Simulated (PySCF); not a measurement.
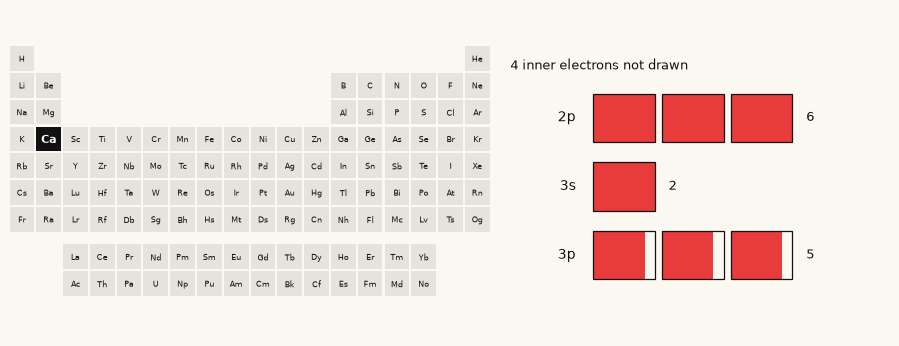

Figure 1. Left, the place of calcium in the periodic table; right, the outer shells of the nominal configuration: a box for each of the 2l + 1 orbitals, shaded by the share of the shell that is filled, with the electron count at the right.

# Atomic calculation, with input and output: Ca³⁺

Ca³⁺, configuration 1s2 2s2 2p6 3s2 3p5, multiplicity 2. Computed at this level: unrestricted PBE0, x2c-SVPall, spin-free X2C-1e, Gaussian nucleus (PySCF).

**Input**
```python
from pyscf import gto, scf, dft, mp, cc
import basis_set_exchange as bse
mol = gto.M(atom="Ca 0 0 0", charge=3, spin=1, symmetry="D2h",
            basis=gto.basis.parse(bse.get_basis("x2c-SVPall", elements=["Ca"], fmt="nwchem", header=False)),
            nucmod="G")
mf = dft.UKS(mol, xc="PBE0").sfx2c1e()
mf.irrep_nelec = {'Ag': (3, 3), 'B1u': (2, 2), 'B2u': (2, 2), 'B3u': (2, 1)}
mf.kernel()
```

The script is an equivalent of what the driver set up; the driver computed the properties (radii, ⟨L²⟩, response) afterwards. It also set what the script leaves out: max_cycle = 50, level_shift = 0.5, guess = atom. It held the occupations shell by shell, which the script's counts by irreducible representation don't always enforce.

Hardware: 1 thread of Intel Xeon, 54 GiB of memory available, shared host.

The run was one of a batch that the task file lists, launched with:
```bash
OMP_NUM_THREADS=1 python <driver script> TASK.json OUT
```

**Log (extracts)**
```
damping factor = 0
level_shift factor = 0.5
DIIS = <class 'pyscf.scf.diis.CDIIS'>
diis_start_cycle = 1
diis_space = 10
diis_damp = 0
SCF conv_tol = 1e-09
SCF conv_tol_grad = None
number electrons alpha = 9  beta = 8
irrep_nelec {'Ag': (3, 3), 'B1g': (0, 0), 'B2g': (0, 0), 'B3g': (0, 0), 'B1u': (2, 2), 'B2u': (2, 2), 'B3u': (2, 1)}
XC functionals = PBE0
    C. Adamo and V. Barone.,  J. Chem. Phys. 110, 6158 (1999)
    M. Ernzerhof and G. E. Scuseria.,  J. Chem. Phys. 110, 5029 (1999)
alpha HOMO (B3u) = -1.14395454028551  LUMO (Ag) = -0.166399925553207

WARN: HOMO -1.14395454028551 >= LUMO -1.14395454028551

cycle= 1 E= -677.564592967631  delta_E=  2.6  |g|= 0.228  |ddm|= 1.89
alpha HOMO (B1u) = -2.37151226865969  LUMO (Ag) = -0.627056718477001
  HOMO = -2.34257794738  LUMO = -1.68157227467  gap/eV = 17.98688
cycle= 2 E= -677.590279006876  delta_E= -0.0257  |g|= 0.0466  |ddm|= 0.216
alpha HOMO (B1u) = -2.33765327989619  LUMO (Ag) = -0.601903377700038
  HOMO = -2.31019801696  LUMO = -1.64259940667  gap/eV = 18.16628
cycle= 3 E= -677.591423020651  delta_E= -0.00114  |g|= 0.0106  |ddm|= 0.0409
alpha HOMO (B1u) = -2.33813967369794  LUMO (Ag) = -0.602331868895502
  HOMO = -2.31096716176  LUMO = -1.64277303046  gap/eV = 18.18249
cycle= 4 E= -677.591484079343  delta_E= -6.11e-05  |g|= 0.00236  |ddm|= 0.00927
alpha HOMO (B1u) = -2.33821792957531  LUMO (Ag) = -0.602406967928518
  HOMO = -2.31106554741  LUMO = -1.6428454481  gap/eV = 18.18320
cycle= 5 E= -677.591487142211  delta_E= -3.06e-06  |g|= 0.000522  |ddm|= 0.00206
alpha HOMO (B1u) = -2.33820674883773  LUMO (Ag) = -0.602376676171039
  HOMO = -2.31104934083  LUMO = -1.64283905108  gap/eV = 18.18293
cycle= 6 E= -677.591487293251  delta_E= -1.51e-07  |g|= 0.000109  |ddm|= 0.000455
alpha HOMO (B1u) = -2.33820800664925  LUMO (Ag) = -0.602400071477945
  HOMO = -2.31105028428  LUMO = -1.64284081567  gap/eV = 18.18291
cycle= 7 E= -677.591487299693  delta_E= -6.44e-09  |g|= 2.37e-05  |ddm|= 9.71e-05
alpha HOMO (B1u) = -2.33820968114111  LUMO (Ag) = -0.60241954339134
  HOMO = -2.31105195582  LUMO = -1.64284342145  gap/eV = 18.18288
cycle= 8 E= -677.591487300003  delta_E= -3.1e-10  |g|= 6.3e-06  |ddm|= 2.08e-05
converged SCF energy = -677.591487300003  <S^2> = 0.7514929  2S+1 = 2.0014923
```

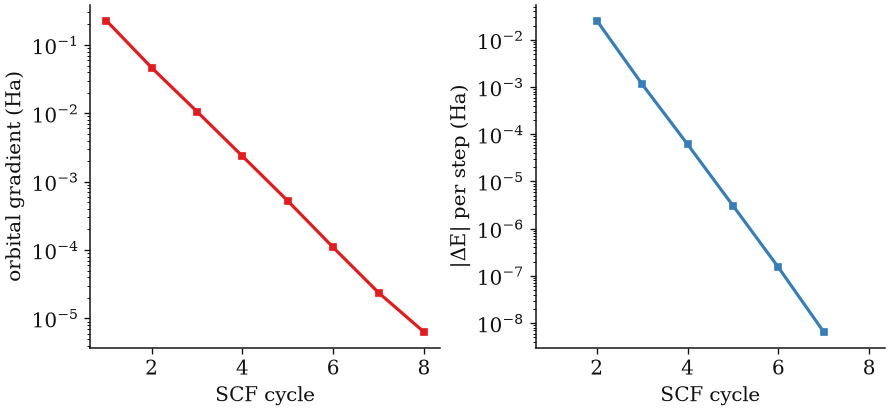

Figure 2. Convergence: orbital gradient and change of the energy from step to step (the smallest changes aren't drawn) against the SCF cycle. The residual falls at every step. It goes from 0.23 to 6.3×10⁻⁶ in 8 steps.

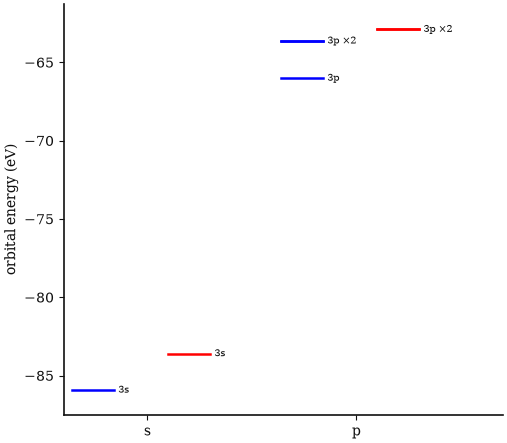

Figure 3. Orbital energies of the mean field, from the top down to −85.9 eV, by angular momentum, α spin at the left of each column and β at the right; ×n counts the orbitals under one label. The highest filled orbital is 3p β at −62.9 eV, the lowest empty one p β at −44.7 eV.

**Key numbers**

- outcome: converged
- total energy: −677.591487 hartree
- ⟨S²⟩: 0.751
- ⟨L²⟩: 2.01
- SCF iterations: 8

**Remarks**

Caveats: level shift left on, which raises the virtual orbital energies.

Timing: the PySCF run behind this needed 0.41 s of wall time on one thread of Intel Xeon Platinum 8488C. The machine was shared with other jobs, which can slow a run. Work shared with other runs, such as the integrals, isn't counted.
